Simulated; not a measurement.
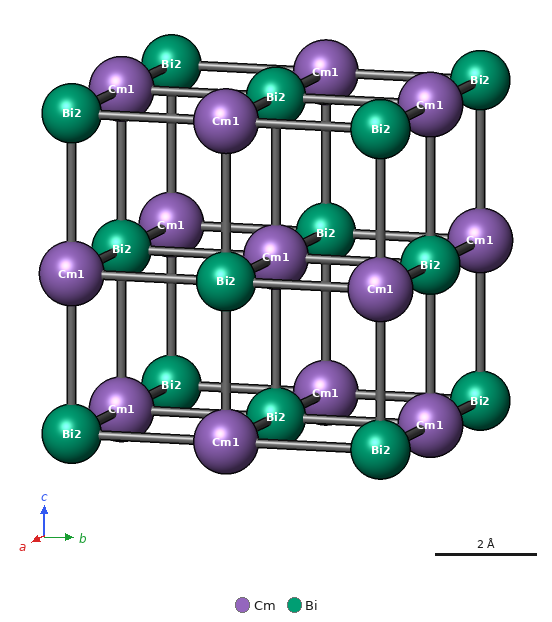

**Figure 1.** The input geometry (ball-and-stick view of the cell 4 times as large as that of the calculation, set on its symmetry axes, seen slightly off an axis; atoms are numbered from 1 in the order of the input).

Single-point calculation of CmBi

The run: single-point calculation of CmBi (Fm-3m, 2 atoms in the cell). Method and program: DFT PBEsol, scalar-relativistic, plane waves, PAW, spin-polarised.

It belongs to a series of runs on one base structure; here: volume 33.866 Å³/atom. Figures and captions count atoms from 1; the log counts them from 0 in places.

### Input file
```yaml
crystal:
  lattice:
    - [0.0, 3.2353540678, 3.2353540678]
    - [3.2353540678, 0.0, 3.2353540678]
    - [3.2353540678, 3.2353540678, 0.0]
  atoms:
    - { symbol: Cm, position: [0.5, 0.5, 0.5], spin: 7.5 }
    - { symbol: Bi, position: [0.0, 0.0, 0.0] }
basis:
  ecutwfc: 420
  ecutrho_ratio: 4
kpoints:
  mp_grid: { grid: [10, 10, 10] }
hamiltonian:
  xc: pbesol
scf:
  occupations: { method: gaussian, width: 0.05 }
output:
  forces: true
  stress: true
  eigenvalues: true
  populations: true
magnetization:
  spin_polarized: true
```

Hardware: 4 threads of Arm Neoverse V1, 24 GiB of memory available, shared host.

Command:
```bash
dft run input.yaml --threads 4 --pin off --max-ram 8192MiB --backend cpu --events-out ev --progress --plain --runs-dir out
```

### The program's output
```
Cm: projections on atomic orbitals take those of the free atom [Xe 4f14 5d10] 5f7 6s2 6p6 6d1 7s2, of charge +0.00 (hamiltonian.pseudopotentials.projection_atoms); the dataset's partial waves leave at most 1.5e-4 of an orbital's norm unspanned inside its sphere
Engine: dft, aarch64-unknown-linux-gnu
Pseudopotentials: kind: paw
Pseudopotential: Cm, paw, valence charge 18, recommended cutoff 420 eV (normal), Cm.paw
Pseudopotential: Bi, paw, valence charge 15, recommended cutoff 420 eV (normal), Bi.paw
Functional definition: PBEsol
  exchange = pbesol_x
  correlation = pbesol_c
Crystal: 2 atoms, lattice volume = 67.732 Å³
Basis set: ecut = 420 eV, 1363 PW (Γ), exchange–correlation on 64×64×64 points (8 copies of the dense FFT grid, shifted against one another)
Bands: 25, of which v1, the nominal top of the filled ones, is band 17 counted from 1 (16 counted from 0)
Symmetry: 48 space group operations
Space group: Fm-3m (ITA 225), of the structure as read, at distance tolerance 4.1e-5 Å
Magnetic group: BNS 225.116 (UNI 1618), of the structure as read, at distance tolerance 4.1e-5 Å
k-points: 47 of 1000
Non-local potential: Cm, projectors of the file, l = 0: 3, l = 1: 2, l = 2: 2, l = 3: 3
Non-local potential: Bi, projectors of the file, l = 0: 2, l = 1: 2, l = 2: 2, l = 3: 2
PAW form: soft (Blöchl's): semilocal exchange-correlation on the pseudo side does not see the compensation charge
PAW frozen core: Cm, regenerated for the run's functional, and the local potential with it (the file was generated under x = pbe(κ = 0.804, μ = 0.2195149727645171), c = pbe(β = 0.06672455060314922))
PAW frozen core: Bi, regenerated for the run's functional, and the local potential with it (the file was generated under x = pbe(κ = 0.804, μ = 0.2195149727645171), c = pbe(β = 0.06672455060314922))
PAW one-centre angular grid: Cm, 590 points (default); XC on 64 Gauss nodes
PAW one-centre angular grid: Bi, 590 points (default); XC on 64 Gauss nodes
Initial density: superposition of atomic densities (chi_scale 0.1, normalization cell)
Starting moments: Σ|m| = 7.5 μB on 1 of 2 sites
Initial wavefunctions: pseudopotential atomic-orbital guess
Functional: x = pbesol(κ = 0.804, μ = 0.12345679012345678), c = pbesol(β = 0.046)
iter 1 solved again at ethr=1.53e-3 eV; its pass at ethr=3.10e-3 eV (dr2=5.04e-1 eV) is discarded
SCF iter   1: F=—  HF=-28237.278972 eV  |F-HF|=—  |Δ(HF+E_count)|=         —  Δρ=1.27e-2 (↑1.20e-2 ↓1.27e-2)  dr2=5.02e-1  dr2_m=1.95e-2  M=7.000 μB ∫|m|=7.142 μB  β_m=0.30  ethr=1.53e-3  ⟨swp⟩=1.0  Hψ=12273  notcnv=0
Mixer restart at iter 1: flushing history
preconditioner: auto → none  [insulator: Δε(μ)=0.106 eV  Ē_g=15.235 eV  σ=0.050 eV  W_gap=0.66  n_scr=14 (ndim 8)  ℏωp=25.1 eV  f_vac=0.000  D(μ)=0.25/eV (n_scr^D=0)  ε∞_Penn≈3.7]
SCF iter   2: F=—  HF=-28237.180062 eV  |F-HF|=—  |Δ(HF+E_count)|=   9.89e-2  Δρ=8.08e-3 (↑8.08e-3 ↓7.43e-3)  dr2=1.09e-1  dr2_m=1.15e-2  M=7.000 μB ∫|m|=7.144 μB  β_m=0.41  ethr=1.52e-3  ⟨swp⟩=2.1  Hψ=3577  notcnv=0
SCF iter   3: F=—  HF=-28237.181164 eV  |F-HF|=—  |Δ(HF+E_count)|=   1.10e-3  Δρ=3.07e-3 (↑2.92e-3 ↓3.07e-3)  dr2=1.31e-2  dr2_m=1.70e-3  M=6.999 μB ∫|m|=7.139 μB  β_m=0.47  ethr=3.31e-4  ⟨swp⟩=3.0  Hψ=4747  notcnv=0  defer=38
SCF iter   4: F=—  HF=-28237.188722 eV  |F-HF|=—  |Δ(HF+E_count)|=   7.56e-3  Δρ=9.68e-4 (↑8.38e-4 ↓9.68e-4)  dr2=9.97e-4  dr2_m=1.57e-4  M=6.997 μB ∫|m|=7.132 μB  β_m=0.63  ethr=3.98e-5  ⟨swp⟩=2.5  Hψ=4221  notcnv=0  defer=40
SCF iter   5: F=—  HF=-28237.191746 eV  |F-HF|=—  |Δ(HF+E_count)|=   3.02e-3  Δρ=4.24e-4 (↑1.90e-4 ↓4.24e-4)  dr2=9.65e-5  dr2_m=5.20e-5  M=6.996 μB ∫|m|=7.125 μB  β_m=0.70  ethr=3.02e-6  ⟨swp⟩=2.0  Hψ=3659  notcnv=0  defer=40
SCF iter   6: F=—  HF=-28237.192157 eV  |F-HF|=—  |Δ(HF+E_count)|=   4.10e-4  Δρ=2.67e-4 (↑6.96e-5 ↓2.67e-4)  dr2=3.27e-5  dr2_m=1.57e-5  M=6.997 μB ∫|m|=7.123 μB  β_m=0.85  ethr=2.92e-7  ⟨swp⟩=2.0  Hψ=3660  notcnv=0  defer=40
SCF iter   7: F=—  HF=-28237.192352 eV  |F-HF|=—  |Δ(HF+E_count)|=   1.95e-4  Δρ=3.89e-5 (↑3.89e-5 ↓1.86e-5)  dr2=2.92e-7  dr2_m=4.46e-7  M=6.997 μB ∫|m|=7.120 μB  β_m=0.92  ethr=9.91e-8  ⟨swp⟩=2.0  Hψ=3904  notcnv=0  defer=40
SCF iter   8: F=—  HF=-28237.192351 eV  |F-HF|=—  |Δ(HF+E_count)|=   3.31e-7  Δρ=1.22e-5 (↑4.46e-6 ↓1.22e-5)  dr2=2.77e-7  dr2_m=1.28e-8  M=6.997 μB ∫|m|=7.120 μB  β_m=0.87  ethr=8.85e-10  ⟨swp⟩=2.8  Hψ=4078  notcnv=0  defer=40
SCF iter   9: F=—  HF=-28237.192352 eV  |F-HF|=—  |Δ(HF+E_count)|=   3.22e-7  Δρ=5.27e-7 (↑5.27e-7 ↓3.90e-7)  dr2=1.50e-10  dr2_m=9.23e-11  M=6.997 μB ∫|m|=7.120 μB  β_m=0.89  ethr=8.41e-10  ⟨swp⟩=2.0  Hψ=3869  notcnv=0  defer=40
SCF iter  10: F=-28237.192352 eV  HF=-28237.192352 eV  |F-HF|=1.02e-10  |Δ(HF+E_count)|=  5.38e-10  Δρ=4.34e-7 (↑1.27e-7 ↓4.34e-7)  dr2=1.49e-10  dr2_m=3.08e-11  M=6.997 μB ∫|m|=7.120 μB  ethr=1.00e-12  ⟨swp⟩=2.8  Hψ=7329  notcnv=0
SCF 1 converged in 10 iterations: F = -28237.192352 eV  dr2 = 1.49e-10
  greatest PAW one-centre occupation: 0.994 electrons in one spin orbital (limit 2), on the Cm atom at site 0 (counted from 0), in its partial waves of l = 0
```

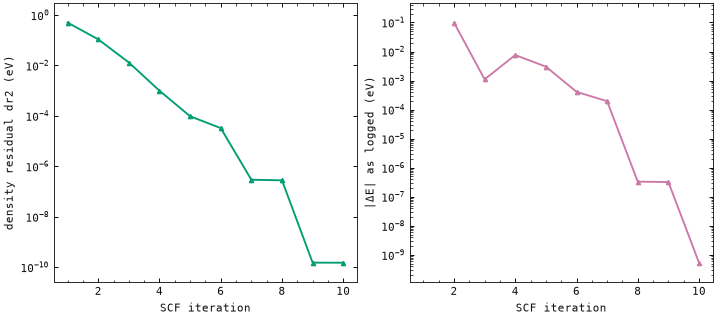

**Figure 2.** Convergence of the self-consistent field: density residual dr2 and size of the energy change against the SCF iteration. The residual falls at every step.

```
the search or the solves at the SCF's close seem to have found levels that the self-consistency loop had missed (the run counts 2). By its estimate they hold under 1e-12 electrons; where the run keeps them, the occupations were computed again with them
SCF converged after 10 iterations
Magnetization: 6.9969 μB (19.9984 up, 13.0016 down)
Absolute magnetization: 7.1209 μB (∫|ρ↑−ρ↓|, with the PAW one-centre terms)
Spin contamination: 0.0328 ħ² per cell (⟨S²⟩ above its minimum at these occupations)
Per-site moments (μB) at R_I (Å): [(6.803376537580292, 1.3345835529674999), (-0.055349093011908004, 1.3345835529674999)]
Free energy (F): -28237.192352 eV
Harris-Foulkes:  -28237.192352 eV  (|F-HF|=1.02e-10)
Internal energy: -28237.191966 eV  (E = F + TS)
E sigma→0 (E₀):  -28237.192159 eV
Entropy (-TS):   -0.000386 eV (-0.193 meV/atom)
Fermi energy:    11.737186 eV
--- Per-component energies (eV) ---
  E_band       = -113.644033
  E_kinetic    = 658.934435
  E_local      = -3477.344441  (includes V_loc(G=0)·N_el)
  E_nonlocal   = 1347.784508
  E_hartree    = 1230.994164
  E_xc         = -322.962608
  E_vxc        = -333.435781  (∫ρ·V_xc dr)
  E_paw        = -24219.463394  (= ΣΔE_a)
  E_vpaw       = -771.571303  (= ΣTr[D̂ρ^β])
  E_aug_tail   = -0.000468  (compensation charges beyond the density's cutoff)
  E_ewald      = -3455.475553
  E_core_change = 0.341391  (= ΣΔE_core)
  E_smearing   = -0.000386  (= −TS)
  E_closure    = -0.000000  (closes the sum)
  Σ components = -28237.192352   (vs F -28237.192352, Δ=0.00e0)
--- Forces (eV/Å), atoms counted from 1 ---
  atom   1  Cm     0.00000000    -0.00000000    -0.00000000
  atom   2  Bi    -0.00000000    -0.00000000    -0.00000000
  max |Σ_I F_I| component: 2.09e-29 eV/Å
--- Stress (GPa, compression-positive) ---
       -3.035828      -0.000000      -0.000000
        0.000000      -3.035828      -0.000000
       -0.000000      -0.000000      -3.035828
  P = ⅓ Tr σ = -3.0358 GPa (-30.358 kbar)
--- Band table (eV; the first three rows and the last of 94) ---
  k-point 0 ↑: bands = ["-40.4967", "-10.3953", "-10.3953", "-10.3953", "-10.2359", "-10.2359", "-10.1835", "-10.1835", "-10.1835", "0.5468", "8.2621", "8.2621", "8.2621", "8.3913", "8.5036", "8.5036", "8.5036", "12.5841", "12.5841", "12.5841", "12.8538", "12.8538", "12.8538", "13.0213", "13.4366"]
  k-point 1 ↑: bands = ["-40.4965", "-10.4574", "-10.4574", "-10.4139", "-10.1871", "-10.1871", "-10.1766", "-10.1678", "-10.1678", "0.6394", "8.2377", "8.2744", "8.2744", "8.3968", "8.4953", "8.4953", "8.5042", "11.2783", "11.9378", "11.9378", "12.7385", "12.8258", "12.8258", "14.3832", "14.3832"]
  k-point 2 ↑: bands = ["-40.4962", "-10.5517", "-10.5517", "-10.4587", "-10.1820", "-10.1820", "-10.1621", "-10.0725", "-10.0725", "0.8959", "8.1505", "8.3115", "8.3115", "8.4112", "8.4745", "8.4745", "8.5054", "9.9188", "11.0713", "11.0713", "12.8642", "13.1510", "13.1510", "15.7037", "15.7037"]
  k-point 46 ↓: bands = ["-36.8191", "-10.2747", "-10.2444", "-10.1964", "-10.1908", "-10.1830", "-7.8217", "-7.7964", "-7.7350", "1.5410", "9.4795", "9.7188", "10.0242", "12.0750", "12.1312", "12.1886", "12.2039", "12.2650", "12.2996", "12.4287", "14.3227", "14.7407", "15.4564", "16.5716", "16.7080"]
--- Löwdin populations: 2 sites ---
  site symbol       q [e]    m [muB]
     0     Cm     17.7088     7.1042
     1     Bi     15.2508    -0.1149
  spilling = 0.001226 (of n_electrons = 33.000000)
```

### File populations.tsv
```
# site	symbol	l	j	q_up	q_dn
# orbitals = lowdin
# n_electrons = 33.000000
# spilling = 0.001226
# projection_atom_Cm: [Xe 4f14 5d10] 5f7 6s2 6p6 6d1 7s2
0	Cm	0_6S	-	0.986224	0.988642
0	Cm	0_7S	-	0.272400	0.244932
0	Cm	1_6P	-	2.990540	2.986397
0	Cm	2_6D	-	1.176941	0.863605
0	Cm	3_5F	-	6.980402	0.218692
1	Bi	0_6S	-	0.819013	0.823062
1	Bi	1_6P	-	1.755270	1.867351
1	Bi	2_5D	-	4.993662	4.992395
```

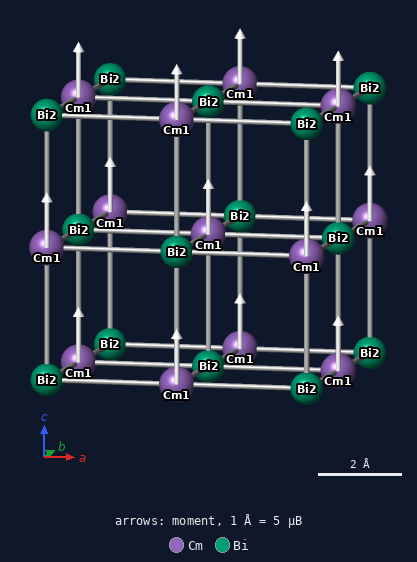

**Figure 3.** Magnetic moments of the sites as white arrows (ball-and-stick view of the cell 4 times as large as that of the calculation, set on its symmetry axes, seen slightly off an axis; atoms are numbered from 1 in the order of the input); small moments hardly show. The run is collinear, so the axis drawn is arbitrary. Site moments: Cm1 (6.80 μB); Bi2 (−0.06 μB). They are counted near the atoms and needn't add up to the moment of the cell.

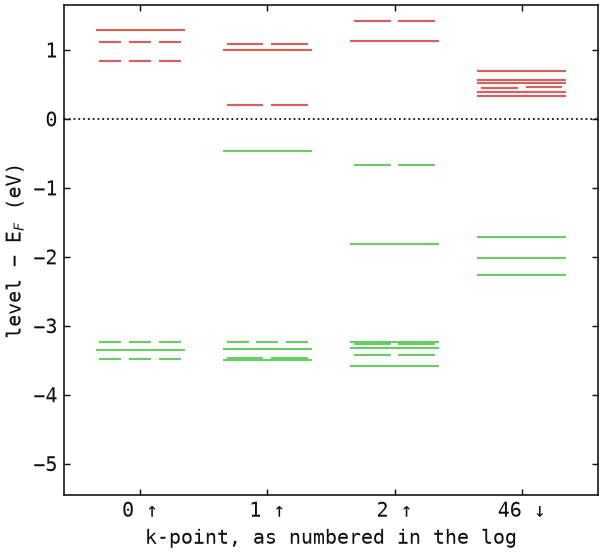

**Figure 4.** Kohn–Sham levels near the Fermi level (dotted) at the few k-points that the log prints; levels within 0.02 eV of each other stand side by side. The system is metallic on the full mesh.

### Key numbers

```tsv
quantity	value
outcome	converged
space group (tolerance 0.01 Å)	Fm-3m (225)
electrons treated	33
free energy	−28237.1924 eV
Fermi energy	11.737 eV
gap on the k-point mesh	none (metallic)
net moment of the cell	7.00 μB
integrated absolute moment	7.12 μB
pressure	−3.04 GPa
largest force (length of the vector)	under 0.001 eV/Å
wall time	4.3 s (CPU time 14 s)
peak memory	0.5 GiB
```

The electronic state found may not be the lowest one. Spin–orbit coupling is left out, which matters for Bi and Cm.
